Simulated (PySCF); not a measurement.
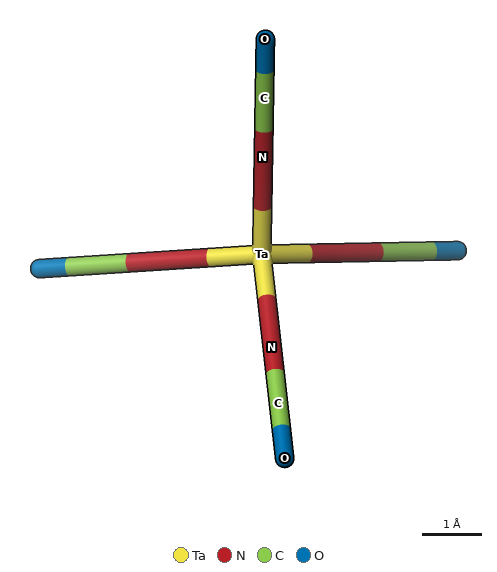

Starting structure of TaC₄N₄O₄ (charge +1). Style: stick. Shown at a tilt.

Method: PySCF 2.14.0, RKS BP86, Ta def2-SVP with ECP60, N def2-SVP, C def2-SVP, O def2-SVP; non-relativistic Hamiltonian with scalar-relativistic core potentials; density fitting.

Input file:
```
mol = gto.M(atom='''
Ta     0.00000    -0.00000     0.00000
N      1.14730     1.14730     1.14730
C      1.84010     1.84010     1.84010
O      2.52720     2.52720     2.52720
N     -1.14730    -1.14730     1.14730
C     -1.84010    -1.84010     1.84010
O     -2.52720    -2.52720     2.52720
N      1.14730    -1.14730    -1.14730
C      1.84010    -1.84010    -1.84010
O      2.52720    -2.52720    -2.52720
N     -1.14730     1.14730    -1.14730
C     -1.84010     1.84010    -1.84010
O     -2.52720     2.52720    -2.52720''',
    basis={'Ta': 'def2-SVP', 'N': 'def2-SVP', 'C': 'def2-SVP', 'O': 'def2-SVP'},
    ecp={'Ta': 'def2-SVP'},
    charge=1, spin=0)
mf = dft.RKS(mol, xc='B88,P86')
mf.grids.atom_grid = (50, 194)  # f atoms: at least (60, 302), unpruned
mf = mf.density_fit()  # Ta def2-universal-JKFIT, N def2-universal-JKFIT, C def2-universal-JKFIT, O def2-universal-JKFIT
mf.conv_tol = 1e-08; mf.max_cycle = 55
mf.kernel(dm0)
# quasi-Newton relaxation in Cartesian coordinates to a largest gradient under 0.00045 Eh/bohr, steps kept in the point group
```

Run as
```bash
OMP_NUM_THREADS=4 python run.py
```

Predict the outcome.

Answer. The largest moves after the best rigid fit, 0.057 Å, are those of N2, N5, N8 and N11. By element the largest moves are N 0.057 Å, O 0.045 Å, C 0.020 Å. Ta stays in place. Among the contacts that change: Ta1–N11 1.987 → 1.931 Å, N11–C12 1.200 → 1.237 Å, C12–O13 1.190 → 1.165 Å. The energy falls by 11.7 kcal/mol in 4 geometry steps. The largest force component goes from 3 to 0.0054 eV/Å. Cost: 37 s on 4 threads of Arm Neoverse V2 (shared host), peak memory 2.3 GiB.

Final geometry:

```xyz
13

Ta    0.0000    0.0000    0.0000
N     1.1146    1.1146    1.1146
C     1.8288    1.8288    1.8288
O     2.5012    2.5012    2.5012
N    -1.1146   -1.1146    1.1146
C    -1.8288   -1.8288    1.8288
O    -2.5012   -2.5012    2.5012
N     1.1146   -1.1146   -1.1146
C     1.8288   -1.8288   -1.8288
O     2.5012   -2.5012   -2.5012
N    -1.1146    1.1146   -1.1146
C    -1.8288    1.8288   -1.8288
O    -2.5012    2.5012   -2.5012
```

After the run, drawn alike:

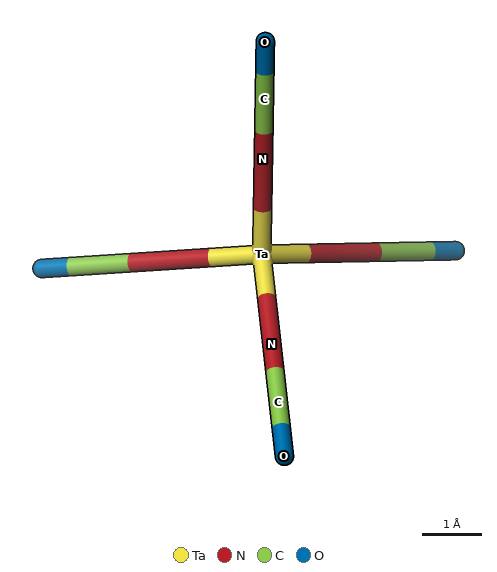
